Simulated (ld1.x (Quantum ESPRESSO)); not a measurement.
# Pseudopotential generation for nickel: PAW, LDA (PW92)

Aim: build the potential from the settings below, then test how well it stands in for the atom: other configurations, scattering, ghost states and the plane-wave cutoff that it needs.

Program: ld1.x (Quantum ESPRESSO) 7.5. Reference atom: LDA (PW92), scalar-relativistic, spherical and spin-unpolarised. All values are calculated.

## 1. Starting point

The settings as typed:

```json
{
 "element": "nickel (Ni, Z = 28)",
 "type": "PAW",
 "frozen core": "[Ar]",
 "valence charge": "10",
 "reference configuration": "3d8 4s2 4p0",
 "partial waves": "4s (bound): rcut 1.90, rcutus 2.20 bohr; 4s channel at 4.65 Ry: rcut 1.90, rcutus 2.20 bohr; 4p (bound, empty): rcut 3.00, rcutus 3.50 bohr; 4p channel at 1.75 Ry: rcut 3.00, rcutus 3.50 bohr; 3d (bound): rcut 0.70, rcutus 0.80 bohr; 3d channel at -0.35 Ry: rcut 0.70, rcutus 0.80 bohr",
 "local potential": "all-electron potential smoothed inside 0.80 bohr (lloc = -1)",
 "core correction": "Bessel-smoothed model core inside 0.40 bohr",
 "augmentation charge": "PSQ, radius 0.70 bohr"
}
```

## 2. Generation

The input, Ni.in:

```
 &input
   title='Ni', zed=28., rel=1, dft='PW', iswitch=3,
   config='[Ar] 3d8 4s2 4p0',
   nld=3, rlderiv=3.80, eminld=-3.0, emaxld=5.0, deld=0.02
 /
 &inputp
   pseudotype=3, lpaw=.true., tm=.true., lloc=-1, rcloc=0.80,
   nlcc=.true., new_core_ps=.true., rcore=0.40,
   which_augfun='PSQ', rmatch_augfun=0.70,
   file_pseudopw='Ni.UPF', file_wfcaegen='ae.wfc', file_wfcncgen='nc.wfc', file_beta='beta', file_chi='chi', file_wfcusgen='us.wfc'
 /
6
4S  1  0   2.00   0.00  1.90  2.20  0.0
4S  1  0   0.00   4.65  1.90  2.20  0.0
4P  2  1   0.00   0.00  3.00  3.50  0.0
4P  2  1   0.00   1.75  3.00  3.50  0.0
3D  3  2   8.00   0.00  0.70  0.80  0.0
3D  3  2   0.00  -0.35  0.70  0.80  0.0
 &test
   configts(1)='3d8 4s2 4p0'
 /
```

Run with:

```
$ ld1.x < Ni.in > Ni.out
```

The output, Ni.out (without the banner and most projector matrices):

```text
     Program LD1 v.7.5
     --------------------------- All-electron run ----------------------------

     Ni
     scalar relativistic calculation

     atomic number is 28.00
     dft =PW   lsd =0 sic =0 latt =0  beta=0.20 tr2=1.0E-14
     Exchange-correlation= PW
                           (   1   4   0   0   0   0   0)
     mesh =1195 r(mesh) =  98.77016 a.u. xmin = -7.00 dx = 0.01250
     1 Ry =  13.60569312 eV, c = 137.03599908

     n l     nl                  e(Ry)          e(Ha)          e(eV)
     1 0     1S 1( 2.00)      -602.3299      -301.1649     -8195.1153
     2 0     2S 1( 2.00)       -72.0161       -36.0081      -979.8293
     2 1     2P 1( 6.00)       -62.0442       -31.0221      -844.1544
     3 0     3S 1( 2.00)        -8.1217        -4.0608      -110.5009
     3 1     3P 1( 6.00)        -5.2375        -2.6187       -71.2598
     3 2     3D 1( 8.00)        -0.6718        -0.3359        -9.1403
     4 0     4S 1( 2.00)        -0.4307        -0.2153        -5.8596
     4 1     4P 1( 0.00)        -0.0983        -0.0492        -1.3374

     final scf error:  6.5E-15 reached in  34 iterations

     Etot =   -3036.119779 Ry,   -1518.059890 Ha,  -41308.514003 eV

     Ekin =    3076.951429 Ry,    1538.475714 Ha,   41864.056897 eV
     Encl =   -7292.255387 Ry,   -3646.127694 Ha,  -99216.188971 eV
     Eh   =    1300.594402 Ry,     650.297201 Ha,   17695.488315 eV
     Exc  =    -121.410223 Ry,     -60.705112 Ha,   -1651.870243 eV

     normalization and overlap integrals

     s(1S/1S) =  1.000000  <r> =   0.0542  <r2> =    0.0039  r(max) =   0.0353
     s(2S/2S) =  1.000000  <r> =   0.2454  <r2> =    0.0711  r(max) =   0.2055
     s(2P/2P) =  1.000000  <r> =   0.2155  <r2> =    0.0570  r(max) =   0.1641
     s(3S/3S) =  1.000000  <r> =   0.7415  <r2> =    0.6357  r(max) =   0.6410
     s(3P/3P) =  1.000000  <r> =   0.7794  <r2> =    0.7184  r(max) =   0.6491
     s(3D/3D) =  1.000000  <r> =   1.0110  <r2> =    1.3883  r(max) =   0.6252
     s(4S/4S) =  1.000000  <r> =   2.7829  <r2> =    9.0566  r(max) =   2.2096
     s(4P/4P) =  1.000000  <r> =   4.2187  <r2> =   21.6092  r(max) =   3.1355

     ------------------------ End of All-electron run ------------------------

     --------------------- Generating PAW atomic setup --------------------

      Generating local potential from pseudized AE potential:
      Matching radius rcloc =   0.8000

      Local pseudo, rcloc= 0.793 Estimated cut-off energy=    39.31 Ry

      Computing core charge for nlcc:

       r > 0.40 : true rho core
      Core charge pseudized with two Bessel functions
      Integrated core pseudo-charge :  12.32
      Wfc-us  4S rcutus= 2.210  Estimated cut-off energy=     9.08 Ry
      Wfc-us  4S rcutus= 2.210  Estimated cut-off energy=    20.80 Ry
      Wfc-us  4P rcutus= 3.465  Estimated cut-off energy=     6.31 Ry
      Wfc-us  4P rcutus= 3.465  Estimated cut-off energy=    13.44 Ry
      Wfc-us  3D rcutus= 0.793  Estimated cut-off energy=   178.98 Ry
      Wfc-us  3D rcutus= 0.793  Estimated cut-off energy=   179.90 Ry

     Required augmentation: PSQ   radius:    0.700000

     Q pseudized with Bessel functions
     Expected ecutrho=     814.0394 due to l1=  2   l2=  2

     Estimated PAW energy = -180.210619 Ryd

     The PAW screened D coefficients
     1.31787     1.25402     0.00000     0.00000     0.00000     0.00000
     1.25402     1.58984     0.00000     0.00000     0.00000     0.00000
     0.00000     0.00000     0.19401     0.37600     0.00000     0.00000
     0.00000     0.00000     0.37600     0.67027     0.00000     0.00000
     0.00000     0.00000     0.00000     0.00000    -2.03524    -1.53349
     0.00000     0.00000     0.00000     0.00000    -1.53349    -1.15524

     The PAW descreened D coefficients (US)
     0.94578     1.37628     0.00000     0.00000     0.00000     0.00000
     1.37628     2.52700     0.00000     0.00000     0.00000     0.00000
     0.00000     0.00000     0.32595     0.39648     0.00000     0.00000
     0.00000     0.00000     0.39648     0.42762     0.00000     0.00000
     0.00000     0.00000     0.00000     0.00000     1.63777     1.26783
     0.00000     0.00000     0.00000     0.00000     1.26783     0.98126

     ------------------- End of pseudopotential generation -------------------

     [... the all-electron block is printed once more ...]


     Computing logarithmic derivative in   3.80595
     Computing logarithmic derivative in   3.80595
     Computing the partial wave expansion
     R is outside the sphere for l=    0 j= 0.00
     R is outside the sphere for l=    0 j= 0.00
     R is outside the sphere for l=    1 j= 0.00
     R is outside the sphere for l=    1 j= 0.00
     R is outside the sphere for l=    2 j= 0.00
     R is outside the sphere for l=    2 j= 0.00

     ---------------------- Testing the pseudopotential ----------------------

     Ni
     scalar relativistic calculation

     atomic number is 28.00   valence charge is 10.00
     dft = SLA  PW   NOGX NOGC   lsd =0 sic =0 latt =0  beta=0.20 tr2=1.0E-14
     mesh =1195 r(mesh) =  98.77016 xmin = -7.00 dx = 0.01250

     n l     nl             e AE (Ry)        e PS (Ry)    De AE-PS (Ry)
     3 2     3D   1( 8.00)       -0.67180       -0.67180        0.00000
     1 0     4S   1( 2.00)       -0.43067       -0.43067        0.00000
     2 1     4P   1( 0.00)       -0.09830       -0.09830        0.00000

     eps = 1.4E-16  iter =  6

     Etot =   -3036.119779 Ry,   -1518.059890 Ha,  -41308.514003 eV
     Etotps =  -180.210501 Ry,     -90.105250 Ha,   -2451.888769 eV

     Ekin =     149.172330 Ry,      74.586165 Ha,    2029.592943 eV
     Encl =    -282.527814 Ry,    -141.263907 Ha,   -3843.986742 eV
     Ehrt =      74.555176 Ry,      37.277588 Ha,    1014.374848 eV
     Ecxc =    -121.410192 Ry,     -60.705096 Ha,   -1651.869817 eV
     (Ecc =     -33.844378 Ry,     -16.922189 Ha,    -460.476220 eV)

     ---------------------- End of pseudopotential test ----------------------
```

Run time: 2.2 s. Hardware: 1 thread of Neoverse-V1, shared host. This counts the later configuration tests of the new file too.

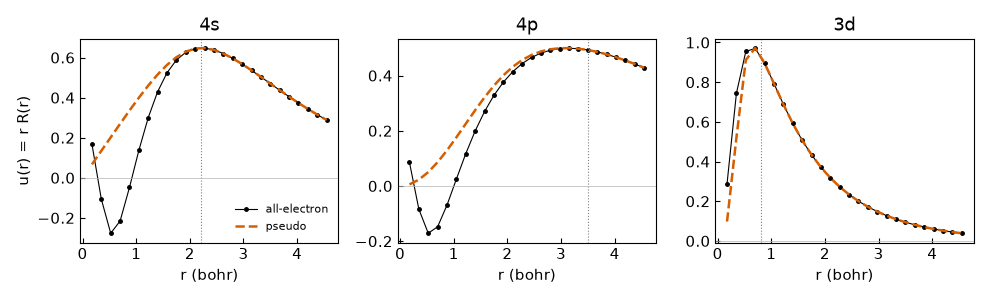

All-electron and pseudo partial waves (4s, 4p, 3d), with the matching radii dotted. The curves join 26 sampled radii, too few to resolve the innermost nodes.

## 3. Configuration tests

The input, Ni.test.in:

```
 &input
   title='Ni', zed=28., rel=1, dft='PW', iswitch=2,
   config='[Ar] 3d8 4s2 4p0'
 /
 &test
   file_pseudo='Ni.UPF', nconf=10,
   configts(1)='3d8 4s2 4p0',
   configts(2)='3d8 4s1 4p0',
   configts(3)='3d8 4s0 4p0',
   configts(4)='3d7 4s0 4p0',
   configts(5)='3d8.5 4s1.5 4p0',
   configts(6)='3d6 4s0 4p0',
   configts(7)='3d8 4s0 4p1',
   configts(8)='3d9 4s1 4p0',
   configts(9)='3d8 4s2 4p0', lsdts(9)=1,
   configts(10)='3d8 4s1 4p0', lsdts(10)=1
 /
```

Run with:

```
$ ld1.x < Ni.test.in > Ni.test.out
```

Ni.test.out, the pseudopotential blocks, each with the warnings that came before it:

```text
     ---------------------- Testing the pseudopotential ----------------------

     Ni
     scalar relativistic calculation

     atomic number is 28.00   valence charge is 10.00
     dft =SLA  PW   NOGX NOGC   lsd =0 sic =0 latt =0  beta=0.20 tr2=1.0E-14
     mesh =1195 r(mesh) =  98.77016 xmin = -7.00 dx = 0.01250

     n l     nl             e AE (Ry)        e PS (Ry)    De AE-PS (Ry)
     3 2     3D   1( 8.00)       -0.67180       -0.67180        0.00000
     1 0     4S   1( 2.00)       -0.43067       -0.43067        0.00000
     2 1     4P   1( 0.00)       -0.09830       -0.09830        0.00000

     eps = 1.4E-16  iter =  6

     Etot =   -3036.119779 Ry,   -1518.059890 Ha,  -41308.514003 eV
     Etotps =  -180.210501 Ry,     -90.105250 Ha,   -2451.888769 eV

     Ekin =     149.172330 Ry,      74.586165 Ha,    2029.592943 eV
     Encl =    -282.527814 Ry,    -141.263907 Ha,   -3843.986742 eV
     Ehrt =      74.555176 Ry,      37.277588 Ha,    1014.374848 eV
     Ecxc =    -121.410192 Ry,     -60.705096 Ha,   -1651.869817 eV
     (Ecc =     -33.844378 Ry,     -16.922189 Ha,    -460.476220 eV)

     ---------------------- End of pseudopotential test ----------------------

     ---------------------- Testing the pseudopotential ----------------------

     Ni
     [...]
     n l     nl             e AE (Ry)        e PS (Ry)    De AE-PS (Ry)
     3 2     3D   1( 8.00)       -1.34235       -1.34152       -0.00084
     1 0     4S   1( 1.00)       -0.99266       -0.99285        0.00019
     2 1     4P   1( 0.00)       -0.57281       -0.57290        0.00009

     eps = 9.2E-16  iter = 10

     Etot =   -3035.414623 Ry,   -1517.707312 Ha,  -41298.919866 eV
     Etotps =  -179.505190 Ry,     -89.752595 Ha,   -2442.292524 eV
     dEtot_ae =       0.705156 Ry
     dEtot_ps =       0.705311 Ry,   Delta E=      -0.000155 Ry

     [...]
     ---------------------- End of pseudopotential test ----------------------

     ---------------------- Testing the pseudopotential ----------------------

     Ni
     [...]
     n l     nl             e AE (Ry)        e PS (Ry)    De AE-PS (Ry)
     3 2     3D   1( 8.00)       -2.11016       -2.10908       -0.00109
     1 0     4S   1( 0.00)       -1.60490       -1.60557        0.00067
     2 1     4P   1( 0.00)       -1.10631       -1.10668        0.00037

     eps = 1.9E-17  iter =  7

     Etot =   -3034.117141 Ry,   -1517.058571 Ha,  -41281.266723 eV
     Etotps =  -178.207208 Ry,     -89.103604 Ha,   -2424.632580 eV
     dEtot_ae =       2.002638 Ry
     dEtot_ps =       2.003293 Ry,   Delta E=      -0.000655 Ry

     [...]
     ---------------------- End of pseudopotential test ----------------------

     Warning: n=2, l=1 expected 0 nodes, found 1
     ---------------------- Testing the pseudopotential ----------------------

     Ni
     [...]
     n l     nl             e AE (Ry)        e PS (Ry)    De AE-PS (Ry)
     3 2     3D   1( 7.00)       -3.48316       -3.51971        0.03655  !
     1 0     4S   1( 0.00)       -2.46586       -2.47198        0.00612  !
     2 1     4P   1( 0.00)       -1.86613       -1.86613        0.00000

     eps = 8.8E-15  iter =  6

     Etot =   -3031.338647 Ry,   -1515.669324 Ha,  -41243.463385 eV
     Etotps =  -175.414031 Ry,     -87.707016 Ha,   -2386.629480 eV
     dEtot_ae =       4.781132 Ry
     dEtot_ps =       4.796469 Ry,   Delta E=      -0.015337 Ry

     [...]
     ---------------------- End of pseudopotential test ----------------------

     ---------------------- Testing the pseudopotential ----------------------

     Ni
     [...]
     n l     nl             e AE (Ry)        e PS (Ry)    De AE-PS (Ry)
     3 2     3D   1( 8.50)       -0.50390       -0.49994       -0.00396
     1 0     4S   1( 1.50)       -0.38722       -0.38797        0.00076
     2 1     4P   1( 0.00)       -0.07914       -0.07944        0.00030

     eps = 6.5E-15  iter = 10

     Etot =   -3036.208366 Ry,   -1518.104183 Ha,  -41309.719280 eV
     Etotps =  -180.297750 Ry,     -90.148875 Ha,   -2453.075851 eV
     dEtot_ae =      -0.088586 Ry
     dEtot_ps =      -0.087249 Ry,   Delta E=      -0.001337 Ry

     [...]
     ---------------------- End of pseudopotential test ----------------------

     ---------------------- Testing the pseudopotential ----------------------

     Ni
     [...]
     n l     nl             e AE (Ry)        e PS (Ry)    De AE-PS (Ry)
     3 2     3D   1( 6.00)       -5.05553       -5.17191        0.11638  !
     1 0     4S   1( 0.00)       -3.43032       -3.45748        0.02716  !
     2 1     4P   1( 0.00)       -2.74019       -2.74019        0.00000

     eps = 1.7E-15  iter =  9

     Etot =   -3027.084962 Ry,   -1513.542481 Ha,  -41185.589047 eV
     Etotps =  -171.087414 Ry,     -85.543707 Ha,   -2327.762849 eV
     dEtot_ae =       9.034818 Ry
     dEtot_ps =       9.123087 Ry,   Delta E=      -0.088269 Ry

     [...]
     ---------------------- End of pseudopotential test ----------------------

     ---------------------- Testing the pseudopotential ----------------------

     Ni
     [...]
     n l     nl             e AE (Ry)        e PS (Ry)    De AE-PS (Ry)
     3 2     3D   1( 8.00)       -1.45821       -1.45790       -0.00031
     1 0     4S   1( 0.00)       -1.06593       -1.06628        0.00034
     2 1     4P   1( 1.00)       -0.63618       -0.63634        0.00016

     eps = 5.7E-15  iter = 10

     Etot =   -3034.990354 Ry,   -1517.495177 Ha,  -41293.147392 eV
     Etotps =  -179.080755 Ry,     -89.540377 Ha,   -2436.517793 eV
     dEtot_ae =       1.129425 Ry
     dEtot_ps =       1.129746 Ry,   Delta E=      -0.000321 Ry

     [...]
     ---------------------- End of pseudopotential test ----------------------

     ---------------------- Testing the pseudopotential ----------------------

     Ni
     [...]
     n l     nl             e AE (Ry)        e PS (Ry)    De AE-PS (Ry)
     3 2     3D   1( 9.00)       -0.36150       -0.35690       -0.00460
     1 0     4S   1( 1.00)       -0.34767       -0.34968        0.00200
     2 1     4P   1( 0.00)       -0.06184       -0.06259        0.00075

     eps = 8.5E-15  iter = 10

     Etot =   -3036.240101 Ry,   -1518.120051 Ha,  -41310.151068 eV
     Etotps =  -180.326534 Ry,     -90.163267 Ha,   -2453.467485 eV
     dEtot_ae =      -0.120322 Ry
     dEtot_ps =      -0.116033 Ry,   Delta E=      -0.004289 Ry

     [...]
     ---------------------- End of pseudopotential test ----------------------

     ---------------------- Testing the pseudopotential ----------------------

     Ni
     [...]
     n l     nl             e AE (Ry)        e PS (Ry)    De AE-PS (Ry)
     3 2     3D   1( 5.00)       -0.73429       -0.73362       -0.00067
     1 0     4S   1( 1.00)       -0.44270       -0.44288        0.00018
     2 1     4P   1( 0.00)       -0.10247       -0.10252        0.00005
     3 2     3D   2( 3.00)       -0.59575       -0.59573       -0.00001
     1 0     4S   2( 1.00)       -0.41766       -0.41757       -0.00009
     2 1     4P   2( 0.00)       -0.09433       -0.09430       -0.00003

     eps = 5.9E-15  iter = 15

     Etot =   -3036.189067 Ry,   -1518.094534 Ha,  -41309.456715 eV
     Etotps =  -180.279469 Ry,     -90.139734 Ha,   -2452.827128 eV
     dEtot_ae =      -0.069288 Ry
     dEtot_ps =      -0.068968 Ry,   Delta E=      -0.000320 Ry

     [...]
     ---------------------- End of pseudopotential test ----------------------

     ---------------------- Testing the pseudopotential ----------------------

     Ni
     [...]
     n l     nl             e AE (Ry)        e PS (Ry)    De AE-PS (Ry)
     3 2     3D   1( 5.00)       -1.40565       -1.40428       -0.00138
     1 0     4S   1( 1.00)       -1.03446       -1.03474        0.00028
     2 1     4P   1( 0.00)       -0.60439       -0.60450        0.00011
     3 2     3D   2( 3.00)       -1.24904       -1.24818       -0.00087
     1 0     4S   2( 0.00)       -0.92564       -0.92574        0.00010
     2 1     4P   2( 0.00)       -0.52029       -0.52038        0.00008

     eps = 9.6E-15  iter = 13

     Etot =   -3035.519500 Ry,   -1517.759750 Ha,  -41300.346790 eV
     Etotps =  -179.609860 Ry,     -89.804930 Ha,   -2443.716642 eV
     dEtot_ae =       0.600279 Ry
     dEtot_ps =       0.600640 Ry,   Delta E=      -0.000361 Ry

     [...]
     ---------------------- End of pseudopotential test ----------------------
```

Energies count from the reference configuration 3d8 4s2 4p0; the error is all-electron less pseudo. Spin-polarised rows fill open shells by Hund's rule and count from the unpolarised reference. A star marks tests that logged a warning.

| valence configuration | charge | ΔE all-electron (eV) | error AE − PS (meV) |
| --- | --- | --- | --- |
| 3d8 4s1 4p0 | +1 | 9.594 | -2.1 |
| 3d8 4s0 4p0 | +2 | 27.247 | -8.9 |
| 3d7 4s0 4p0 * | +3 | 65.051 | -209 |
| 3d8.5 4s1.5 4p0 | 0 | -1.205 | -18 |
| 3d6 4s0 4p0 | +4 | 122.925 | -1201 |
| 3d8 4s0 4p1 | +1 | 15.367 | -4.4 |
| 3d9 4s1 4p0 | 0 | -1.637 | -58 |
| 3d8 4s2 4p0 (spin-polarised) | 0 | -0.943 | -4.4 |
| 3d8 4s1 4p0 (spin-polarised) | +1 | 8.167 | -4.9 |

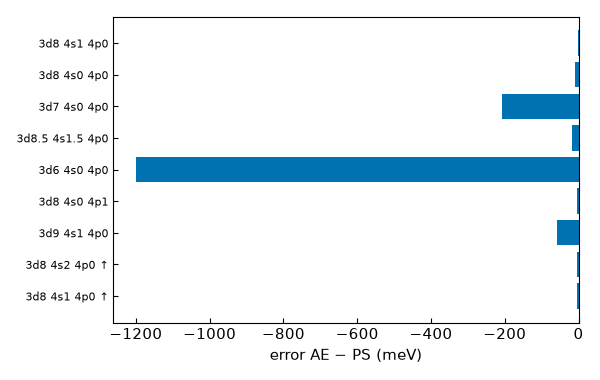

Error of the potential in each test configuration; ↑ marks spin-polarised tests.

## 4. Scattering by logarithmic derivatives

Taken from the files of the generation run. The phase is arctan(r·u′/u) with u = r·R, unwrapped, with energies in Ry. A pole is an energy at which the radial function vanishes at the test radius. The pseudo phase is shifted by a multiple of π to meet the all-electron one at the reference energy. Levels narrower than the energy grid can be missing from the poles. Left out: s, p, where the overlap operator is not positive , so their phases aren't trusted. The last column is the largest difference on the grid between −1 and +1 Ry.

| channel | radius (bohr) | reference (Ry) | poles AE | poles PS | window around the reference with phases within 0.05 rad (Ry) | largest difference near zero (rad) |
| --- | --- | --- | --- | --- | --- | --- |
| d | 3.81 | -0.67 | -0.66, 1.62, 4.99 | -0.66, 1.61, 4.98 | the whole range | 0.001 |

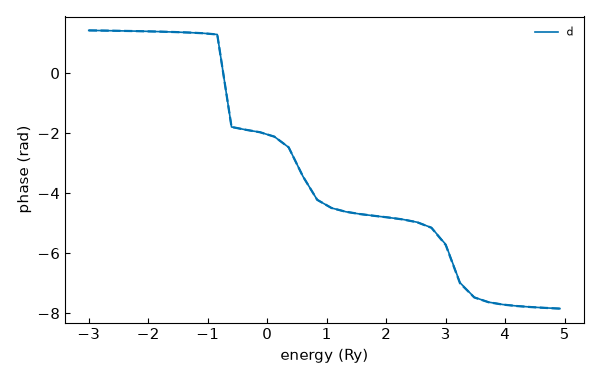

All-electron (solid) and pseudo (dashed) phases against energy.

## 5. Cutoff and ghost test in a Bessel basis

This step uses the generator's waves and projectors in a separate script. Basis: spherical Bessel functions vanishing at 20 bohr, q² up to the cutoff; potential fixed at the reference.

No cutoffs are read. The overlap operator is not positive in s, p (lowest eigenvalue -0.163), so the test is not defined there. The ghost test is not conclusive.

## 6. Summary of results

| quantity | value |
| --- | --- |
| cutoffs | not determined |
| bound ghosts | not determined |
| largest test error (AE − PS), unpolarised tests | -1201 meV, for 3d6 4s0 4p0 |
| largest phase difference near zero energy, channels read | 0.001 rad |
| lowest eigenvalue of the overlap (Bessel basis) | -0.163 (p) |
| density cutoff estimated by the generator | 814 Ry |

In words: The overlap operator is not positive definite in s, p, so a plane-wave run would break down once the basis is large enough. By total energies transferability is poor: the largest error is 1201 meV on 122.9 eV, for 3d6 4s0 4p0. That test lies far up in energy; among those under 40 eV, nearer to bonding, the largest error is 58 meV. No cutoffs are read. Ghosts could not be judged. Near zero energy the phases of the channels with partial waves that could be evaluated agree within 0.001 rad. These are tests on the free atom; a crystal test is still owed.
